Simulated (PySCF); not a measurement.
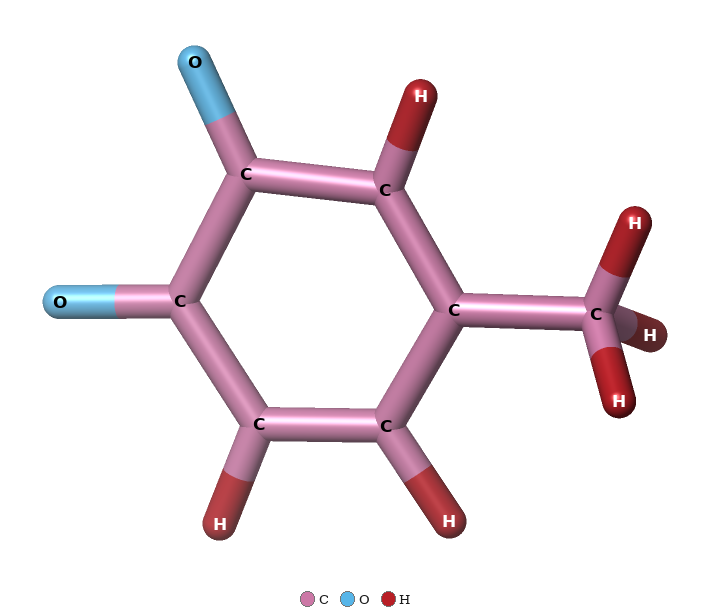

Geometry: a frame of a GFN2-xTB molecular-dynamics simulation, not a minimum. Method: PBE0/pcSseg-1, gas phase (PySCF 2.14.0).

**Give the HOMO–LUMO gap at this level.**

3.64 eV.

**Estimate the HOMO energy (Kohn–Sham orbital).**

−7.47 eV.

**Estimate the dipole moment.**

6.36 D.

Timing: the PBE0/pcSseg-1 NMR shielding run behind this (15 atoms in its input) took 67 s of wall time on one thread (processor not recorded).
